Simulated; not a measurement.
# RbZn4P3: one candidate structure

Where does RbZn4P3 go from the start given, Tl3VS4 type (I-43m, No. 217)?

Program: an electronic-structure code. Level of theory: DFT PBE, scalar-relativistic, plane waves, PAW. These are calculated values, not measurements.

## Step 1: The system as given

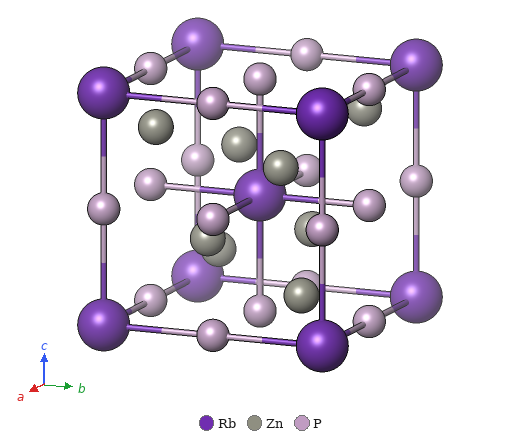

The starting structure, seen slightly off an axis (rubidium purple, zinc grey, phosphorus pink). Atoms on the faces are drawn again on the opposite ones. The cell drawn here is the conventional one.

Structure file:

```
CELL_PARAMETERS angstrom
-3.55592 3.55592 3.55592
3.55592 -3.55592 3.55592
3.55592 3.55592 -3.55592
ATOMIC_POSITIONS crystal
Rb 0.00000 0.00000 0.00000
Zn 0.33400 0.33400 0.33400
Zn 0.66600 0.00000 0.00000
Zn 0.00000 0.00000 0.66600
Zn 0.00000 0.66600 0.00000
P 0.00000 0.50000 0.50000
P 0.50000 0.00000 0.50000
P 0.50000 0.50000 0.00000
```

## Step 2: Probe: one point at the start

input.yaml

```yaml
crystal:
  lattice:
    - [-3.5559192013, 3.5559192013, 3.5559192013]
    - [3.5559192013, -3.5559192013, 3.5559192013]
    - [3.5559192013, 3.5559192013, -3.5559192013]
  atoms:
    - { symbol: Rb, position: [0.0, 0.0, 0.0] }
    - { symbol: Zn, position: [0.334, 0.334, 0.334] }
    - { symbol: Zn, position: [0.666, 0.0, 0.0] }
    - { symbol: Zn, position: [0.0, 0.0, 0.666] }
    - { symbol: Zn, position: [0.0, 0.666, 0.0] }
    - { symbol: P, position: [0.0, 0.5, 0.5] }
    - { symbol: P, position: [0.5, 0.0, 0.5] }
    - { symbol: P, position: [0.5, 0.5, 0.0] }
basis:
  ecutwfc: 420
kpoints:
  mp_grid: { grid: [4, 4, 4] }
hamiltonian:
  xc: pbe
scf:
  occupations: { method: gaussian, width: 0.1 }
  lower_state_search: "off"
output:
  forces: true
  stress: true
  eigenvalues: true
```

Command:

```
$ dft run input.yaml --threads 1 --pin off --max-ram 2560MiB --backend cpu --events-out ev --progress --plain --runs-dir out
```

What it wrote (excerpt; [...] marks lines left out):

```text
Warning: RAYON_NUM_THREADS=1 ignored (pool sized by the plan → 1); use --threads N
[...]
Pseudopotentials: kind: paw
Pseudopotential: Rb, paw, valence charge 9, recommended cutoff 420 eV (normal), Rb.paw
Pseudopotential: Zn, paw, valence charge 12, recommended cutoff 420 eV (normal), Zn.paw
Pseudopotential: P, paw, valence charge 5, recommended cutoff 420 eV (normal), P.paw
Functional definition: PBE
[...]
Crystal: 8 atoms, lattice volume = 179.852 Å³
Basis set: ecut = 420 eV, 3511 PW (Γ), exchange–correlation on 90×90×90 points (8 copies of the dense FFT grid, shifted against one another)
Bands: 44, of which v1, the nominal top of the filled ones, is band 36 counted from 1 (35 counted from 0)
Symmetry: 24 space group operations
[...]
Entropy (-TS):   -0.050482 eV (-6.310 meV/atom)
Fermi energy:    6.680561 eV
[...]
--- Forces (eV/Å), atoms counted from 1 ---
  atom   1  Rb     0.00000000    -0.00000000    -0.00000000
  atom   2  Zn     5.36701834     5.36701834     5.36701834
  atom   3  Zn     5.36701834    -5.36701834    -5.36701834
  atom   4  Zn    -5.36701834    -5.36701834     5.36701834
  atom   5  Zn    -5.36701834     5.36701834    -5.36701834
  atom   6  P     -0.00000000     0.00000000     0.00000000
  atom   7  P     -0.00000000    -0.00000000     0.00000000
  atom   8  P     -0.00000000     0.00000000    -0.00000000
[...]
--- Stress (GPa, compression-positive) ---
       10.527611      -0.000000      -0.000000
        0.000000      10.527611       0.000000
        0.000000       0.000000      10.527611
  P = ⅓ Tr σ = 10.5276 GPa (105.276 kbar)
--- Band table (eV; the first three rows and the last of 8) ---
[...]
```

It took 7 s on 1 thread of Arm Neoverse V1, shared host; peak memory 0.38 GiB.

From the probe: pressure 10.5 GPa, largest force 9.30 eV/Å, gap on this mesh none (metal). Stress or forces are large, so a loose relaxation on a coarse mesh comes first.

[end of part 1 of 3]
